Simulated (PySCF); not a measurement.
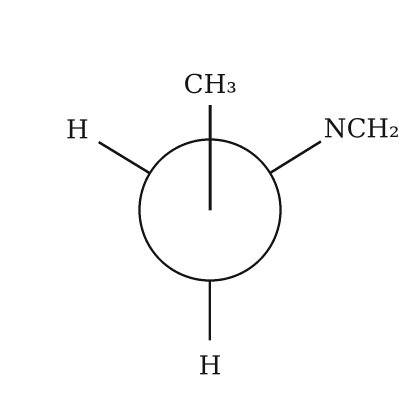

A Newman projection along the O–Si bond, oxygen in front; angles are drawn as computed, but eclipsed bonds slightly apart. Computed geometry: PBE0-D3(BJ)/def2-SVP optimisation. No frequency run is at hand to confirm it as a minimum.

Which molecule is it?

C2H7NOSi, C=N[SiH2]OC

What is the torsion angle from the front CH3 to the back NCH2? The sign is positive where the front bond must turn clockwise to cover the back bond.

58°, synclinal (gauche).

Timing: the PBE0-D3(BJ)/def2-SVP geometry optimisation behind this (12 atoms in its input) took 27 s of wall time on one thread (processor not recorded).
